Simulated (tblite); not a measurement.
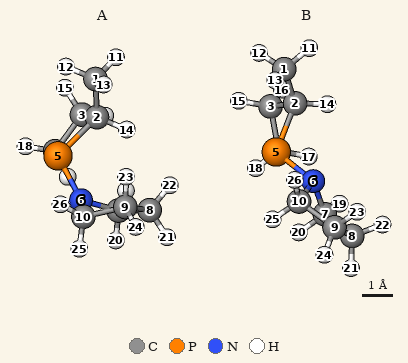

Two geometries of C₈H₁₆NP, drawn at one scale. One is the start of a relaxation, the other its converged end. Style: ball-and-stick. Shown from a free direction.

Theory: tblite, GFN2-xTB geometry optimisation, gas phase. 

Which of the two is the end point?

Structure A is the relaxed one. The energy falls by 1.048 eV in 215 geometry steps. The atom that moves furthest after the best rigid fit is an H atom (1.53 Å). By element the largest moves are H 1.53 Å, N 1.22 Å, C 0.87 Å, P 0.54 Å. Some distances before and after: N–P 1.780 → 1.700 Å, C–P 1.837 → 1.912 Å, C–P 1.841 → 1.882 Å, C–H 1.119 → 1.091 Å. Bond angles that change, for instance: C–P–N 115.3° → 101.2°, P–N–C 112.0° → 125.0°, C–C–C 90.7° → 97.9°. Among other motions, torsion angles change about C–C by about 50°.

The GFN2-xTB geometry optimisation behind this (26 atoms in its input) took 1.9 s of wall time on one thread of Arm Neoverse V2, with a peak memory of 0.18 GiB. The host was shared with other jobs, which can slow a run.
